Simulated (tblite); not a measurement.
# Geometry relaxation of Al₂H₆O₆

System: Al₂H₆O₆.
Method: GFN2-xTB geometry optimisation, gas phase (tblite 0.8.0).

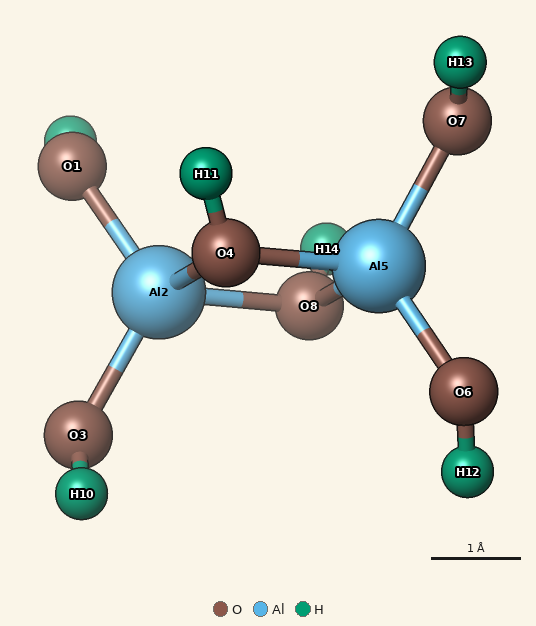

The input geometry (ball-and-stick view, seen at a tilt; atoms are numbered from 1 in the order of the input). Sticks mark near contacts. Bond lengths as drawn: Al–O 1.85 to 1.93 Å and H–O 0.96 to 1.00 Å.

## The input
```
{"job": {"kind": "relax", "xc": "GFN2-xTB", "basis": "xTB"}, "charge": 0, "multiplicity": 1}
O     -2.756031    -2.138911    -0.818554
Al    -0.972858    -1.582691    -0.739153
O      0.269802    -2.934809    -0.968427
O     -0.623756    -0.562099     0.813690
Al    -0.268152     0.951339    -0.216489
O      1.500581     1.490315    -0.144801
O     -1.548500     2.288904     0.003376
O     -0.630717    -0.097785    -1.791749
H     -3.328905    -2.168852    -1.639456
H      1.110364    -3.034914    -0.507704
H     -1.392749    -0.467904     1.399987
H      2.217491     1.216616    -0.733522
H     -1.905344     2.594574     0.848525
H     -1.392089     0.214842    -2.299647
```

The first line tells a small driver script what to run in tblite; the rest is the geometry in Å.

Machine: 1 CPU thread, shared host.

Launch command:
```bash
OMP_NUM_THREADS=1 python <driver script> task.json out
```

## What the program printed
```
step      E/eV     max force
  0    -814.96063    3.265
  1    -815.63155    2.207
  2    -816.32316    2.742
  3    -816.48697    1.009
  4    -816.56756    0.781
  5    -816.73567    0.818
  6    -816.75999    0.453
  7    -816.77774    0.486
  8    -816.80871    0.570
  9    -816.84444    0.676
 10    -816.87349    0.442
 11    -816.88532    0.251
 12    -816.89632    0.257
 13    -816.91589    0.467
 14    -816.94246    0.724
 15    -816.96778    0.644
 16    -816.98972    0.367
 17    -817.00480    0.428
 18    -817.01202    0.481
 19    -817.02685    0.444
 20    -817.03705    0.210
 21    -817.04833    0.221
 22    -817.05847    0.326
 23    -817.07384    0.246
 24    -817.07501    0.435
 25    -817.08267    0.671
 26    -817.08999    0.251
 27    -817.09375    0.161
 28    -817.10270    0.196
 29    -817.10644    0.188
 30    -817.11012    0.158
 31    -817.11240    0.146
 32    -817.11388    0.109
 33    -817.11484    0.095
 34    -817.11560    0.060
 35    -817.11634    0.083
 36    -817.11740    0.127
 37    -817.11920    0.163
 38    -817.12149    0.203
 39    -817.12362    0.165
 40    -817.12546    0.137
 41    -817.12702    0.111
 42    -817.12864    0.108
 43    -817.13054    0.138
 44    -817.13260    0.108
 45    -817.13369    0.076
 46    -817.13415    0.051
 47    -817.13438    0.029
 48    -817.13448    0.029
 49    -817.13457    0.030
 50    -817.13477    0.047
 51    -817.13509    0.075
 52    -817.13550    0.086
 53    -817.13588    0.069
 54    -817.13621    0.046
 55    -817.13650    0.053
 56    -817.13676    0.047
 57    -817.13698    0.040
 58    -817.13714    0.039
 59    -817.13729    0.034
 60    -817.13747    0.030
 61    -817.13763    0.035
 62    -817.13777    0.038
 63    -817.13792    0.039
 64    -817.13814    0.045
 65    -817.13841    0.040
 66    -817.13863    0.033
 67    -817.13874    0.021
 68    -817.13881    0.025
 69    -817.13891    0.032
 70    -817.13911    0.038
 71    -817.13945    0.056
 72    -817.13990    0.069
 73    -817.14035    0.067
 74    -817.14077    0.046
 75    -817.14103    0.046
 76    -817.14121    0.040
 77    -817.14136    0.082
 78    -817.14165    0.062
 79    -817.14249    0.054
 80    -817.14326    0.207
 81    -817.14417    0.075
 82    -817.14504    0.078
 83    -817.14596    0.090
 84    -817.14644    0.098
 85    -817.14707    0.101
 86    -817.14820    0.083
 87    -817.15023    0.122
 88    -817.15149    0.168
 89    -817.15246    0.106
 90    -817.15317    0.131
 91    -817.15355    0.091
 92    -817.15388    0.064
 93    -817.15420    0.064
 94    -817.15451    0.075
 95    -817.15490    0.084
 96    -817.15528    0.061
 97    -817.15561    0.056
 98    -817.15587    0.082
 99    -817.15612    0.032
100    -817.15634    0.028
101    -817.15647    0.032
102    -817.15650    0.033
103    -817.15656    0.029
104    -817.15663    0.025
105    -817.15674    0.024
106    -817.15684    0.024
107    -817.15692    0.023
108    -817.15699    0.018
109    -817.15704    0.019
110    -817.15710    0.021
111    -817.15716    0.018
112    -817.15722    0.017
113    -817.15728    0.018
114    -817.15733    0.022
115    -817.15740    0.034
116    -817.15749    0.041
117    -817.15761    0.035
118    -817.15773    0.028
119    -817.15784    0.028
120    -817.15795    0.030
121    -817.15794    0.110
122    -817.15809    0.025
123    -817.15813    0.021
124    -817.15818    0.020
125    -817.15819    0.017
126    -817.15827    0.025
127    -817.15836    0.062
128    -817.15853    0.059
129    -817.15871    0.096
130    -817.15878    0.128
131    -817.15870    0.235
132    -817.15753    0.309
133    -817.15969    0.092
134    -817.15992    0.093
135    -817.16039    0.276
136    -817.16054    0.161
137    -817.16124    0.073
138    -817.16147    0.140
139    -817.16185    0.180
140    -817.16235    0.149
141    -817.16307    0.172
142    -817.16378    0.142
143    -817.16232    0.499
144    -817.16455    0.069
145    -817.16487    0.050
146    -817.16462    0.356
147    -817.16557    0.044
148    -817.16584    0.051
149    -817.16638    0.247
150    -817.16693    0.071
151    -817.16734    0.044
152    -817.16799    0.048
153    -817.16822    0.046
154    -817.16847    0.031
155    -817.16870    0.029
156    -817.16888    0.030
157    -817.16903    0.037
158    -817.16914    0.030
159    -817.16922    0.019
160    -817.16926    0.016
161    -817.16930    0.014
162    -817.16932    0.027
163    -817.16934    0.013
164    -817.16935    0.016
165    -817.16938    0.013
166    -817.16940    0.012
167    -817.16943    0.014
168    -817.16947    0.014
169    -817.16950    0.017
170    -817.16955    0.024
171    -817.16962    0.027
172    -817.16972    0.025
173    -817.16981    0.021
174    -817.16987    0.016
175    -817.16990    0.010
176    -817.16992    0.008
177    -817.16993    0.010
178    -817.16995    0.011
179    -817.16997    0.009
180    -817.16998    0.007
```

## Trajectory as extended XYZ (Å, eV, eV/Å), 7 of the 27 frames kept, from step=0 to step=180
```
14
Properties=species:S:1:pos:R:3:forces:R:3 step=0 energy=-814.96063
O    -2.7560   -2.1389   -0.8186    1.4750   1.0830  -1.5270
Al   -0.9729   -1.5827   -0.7392   -0.4540  -3.2050  -0.4330
O     0.2698   -2.9348   -0.9684   -1.2890   2.1420   0.7770
O    -0.6238   -0.5621    0.8137   -0.9400   0.2960  -0.4790
Al   -0.2682    0.9513   -0.2165    1.1520   2.7000   0.1720
O     1.5006    1.4903   -0.1448   -2.2060  -1.1690  -0.6910
O    -1.5485    2.2889    0.0034    1.4830  -2.0310   0.3820
O    -0.6307   -0.0978   -1.7917   -0.7120   0.3740   0.7870
H    -3.3289   -2.1689   -1.6395    1.2390   0.0140   1.7810
H     1.1104   -3.0349   -0.5077   -0.5680   0.0910  -0.4120
H    -1.3927   -0.4679    1.4000    0.5750  -0.2380  -0.0890
H     2.2175    1.2166   -0.7335   -0.5960   0.1840   0.5870
H    -1.9053    2.5946    0.8485    0.3430  -0.2060  -0.8010
H    -1.3921    0.2148   -2.2996    0.4970  -0.0350  -0.0530
14
Properties=species:S:1:pos:R:3:forces:R:3 step=28 energy=-817.10270
O    -2.6238   -2.0716   -1.0169   -0.0310  -0.0050   0.0260
Al   -1.0875   -1.5600   -0.7741    0.0570  -0.1220   0.0350
O     0.1602   -2.6391   -0.9022    0.0680  -0.0670  -0.0500
O    -0.8404   -0.5269    0.7102    0.0030  -0.1190   0.1080
Al   -0.3854    0.9807   -0.1941    0.0760  -0.0160  -0.0320
O     1.2355    1.3014   -0.2197    0.0150   0.0750   0.0610
O    -1.4516    2.1590    0.1936   -0.0350   0.0170  -0.0310
O    -0.8280   -0.0034   -1.6673    0.0570   0.1260  -0.1380
H    -3.4753   -2.4351   -1.1800    0.0010   0.0160   0.0460
H     1.0734   -2.8799   -0.8749   -0.1050   0.0510  -0.0180
H    -0.8558   -0.7324    1.6425   -0.0420   0.0450  -0.1430
H     2.1382    1.0543   -0.3265    0.0230  -0.0250   0.0050
H    -1.9563    2.9192    0.4152   -0.0420   0.0440  -0.0290
H    -0.8241    0.2024   -2.6000   -0.0450  -0.0210   0.1590
14
Properties=species:S:1:pos:R:3:forces:R:3 step=63 energy=-817.13792
O    -2.6311   -2.0313   -0.9116    0.0100  -0.0030   0.0090
Al   -1.0600   -1.5808   -0.7834   -0.0120  -0.0150  -0.0230
O     0.1359   -2.7006   -1.0284   -0.0060   0.0170  -0.0020
O    -0.7681   -0.5613    0.7003   -0.0090  -0.0220  -0.0090
Al   -0.3604    0.9774   -0.1882   -0.0130  -0.0240   0.0280
O     1.2431    1.3772   -0.0835    0.0090   0.0070   0.0070
O    -1.5300    2.0992    0.0726   -0.0190   0.0070  -0.0100
O    -0.7469   -0.0149   -1.6658    0.0030  -0.0050  -0.0010
H    -3.5062   -2.3702   -0.9763    0.0260   0.0230   0.0010
H     1.0590   -2.8891   -1.0814   -0.0180  -0.0010   0.0070
H    -0.8852   -0.7568    1.6244    0.0160   0.0160   0.0070
H     2.1376    1.0795   -0.1202    0.0040   0.0070  -0.0080
H    -1.9707    2.9149    0.2298    0.0030   0.0020   0.0050
H    -0.8377    0.2254   -2.5822    0.0070  -0.0080  -0.0110
14
Properties=species:S:1:pos:R:3:forces:R:3 step=91 energy=-817.15355
O    -2.6033   -2.1355   -0.9257   -0.0760  -0.0110  -0.0090
Al   -1.0468   -1.6147   -0.7945   -0.0170   0.0110   0.0120
O     0.1452   -2.7318   -1.0199    0.0000   0.0140  -0.0110
O    -0.7447   -0.5914    0.6938    0.0000  -0.0080  -0.0160
Al   -0.3984    0.9601   -0.1918    0.0020   0.0110  -0.0070
O     1.1754    1.4663   -0.0709   -0.0060  -0.0100   0.0200
O    -1.6559    2.0139    0.0157    0.0290  -0.0030   0.0170
O    -0.7198   -0.0476   -1.6742   -0.0010   0.0100   0.0330
H    -3.5413   -2.0285   -0.9211    0.0900   0.0130   0.0070
H     1.0426   -3.0106   -1.0888    0.0080  -0.0170  -0.0010
H    -0.7953   -0.8140    1.6185    0.0000   0.0230  -0.0140
H     2.0868    1.2226   -0.1038   -0.0140   0.0080  -0.0020
H    -1.9068    2.8880    0.2635   -0.0060  -0.0250  -0.0170
H    -0.7585    0.1921   -2.5946   -0.0090  -0.0170  -0.0100
14
Properties=species:S:1:pos:R:3:forces:R:3 step=119 energy=-817.15784
O    -2.5950   -2.1487   -0.9272    0.0070   0.0140  -0.0030
Al   -1.0357   -1.6164   -0.7917    0.0050   0.0020  -0.0020
O     0.1718   -2.7033   -1.0351    0.0210  -0.0190  -0.0040
O    -0.7330   -0.5961    0.6920   -0.0040   0.0270   0.0070
Al   -0.3967    0.9624   -0.1897   -0.0070  -0.0030   0.0140
O     1.1691    1.4858   -0.0554   -0.0030   0.0050   0.0070
O    -1.6702    1.9901    0.0371    0.0060   0.0070   0.0010
O    -0.7116   -0.0459   -1.6693   -0.0100  -0.0150  -0.0100
H    -3.5075   -1.9110   -0.8890   -0.0030  -0.0020   0.0030
H     1.0062   -3.1305   -1.1244   -0.0180   0.0020  -0.0010
H    -0.7822   -0.8039    1.6197    0.0020   0.0010   0.0030
H     2.0831    1.2533   -0.0923   -0.0070   0.0000  -0.0030
H    -1.9779    2.8603    0.2265    0.0080  -0.0260  -0.0020
H    -0.7414    0.1725   -2.5952    0.0030   0.0060  -0.0100
14
Properties=species:S:1:pos:R:3:forces:R:3 step=154 energy=-817.16847
O    -2.5510   -2.1271   -0.9292    0.0250   0.0010   0.0050
Al   -0.9883   -1.5935   -0.7835    0.0010  -0.0090  -0.0220
O     0.2916   -2.6097   -1.0085    0.0270  -0.0130   0.0020
O    -0.6742   -0.5811    0.6969    0.0060  -0.0100  -0.0160
Al   -0.3946    0.9908   -0.1863   -0.0070  -0.0110   0.0190
O     1.1358    1.6052   -0.0242   -0.0100   0.0010  -0.0020
O    -1.7429    1.9243    0.0158    0.0130   0.0270   0.0050
O    -0.6391   -0.0369   -1.6681   -0.0190  -0.0140   0.0020
H    -3.4457   -1.8328   -0.8658   -0.0310   0.0020  -0.0030
H     0.6275   -3.4667   -1.2071   -0.0060  -0.0010   0.0020
H    -0.6660   -0.8076    1.6216   -0.0010   0.0180   0.0000
H     2.0503    1.3754   -0.0747   -0.0020   0.0050   0.0050
H    -2.1157    2.7655    0.2179    0.0060  -0.0030  -0.0050
H    -0.6087    0.1629   -2.5985   -0.0020   0.0070   0.0080
14
Properties=species:S:1:pos:R:3:forces:R:3 step=180 energy=-817.16998
O    -2.5390   -2.1613   -0.9378    0.0000  -0.0010   0.0000
Al   -0.9879   -1.5977   -0.7898    0.0030   0.0010  -0.0020
O     0.3131   -2.5929   -1.0028    0.0020   0.0030   0.0000
O    -0.6930   -0.5808    0.6938   -0.0010   0.0040  -0.0020
Al   -0.3982    0.9892   -0.1810    0.0010  -0.0010  -0.0040
O     1.1393    1.5867   -0.0279   -0.0010  -0.0010  -0.0020
O    -1.7211    1.9566    0.0302    0.0010  -0.0020  -0.0020
O    -0.6700   -0.0320   -1.6665    0.0020  -0.0050   0.0040
H    -3.4456   -1.9021   -0.8871    0.0000   0.0000   0.0000
H     0.6363   -3.4576   -1.1899   -0.0010   0.0030  -0.0040
H    -0.6938   -0.8014    1.6199   -0.0010   0.0040   0.0000
H     2.0550    1.3614   -0.0759   -0.0040  -0.0050   0.0010
H    -2.0568    2.8170    0.2145   -0.0010   0.0030   0.0040
H    -0.6593    0.1836   -2.5938    0.0010  -0.0020   0.0060
```

## Results in brief

```json
{"quantity": "outcome", "value": "converged"}
{"quantity": "total energy", "value": "−817.1700 eV"}
{"quantity": "wall time", "value": "2.1 s"}
{"quantity": "peak memory", "value": "0.17 GiB"}
```

Hardware used: one thread of Intel Xeon Platinum 8488C. The machine was shared with other jobs.
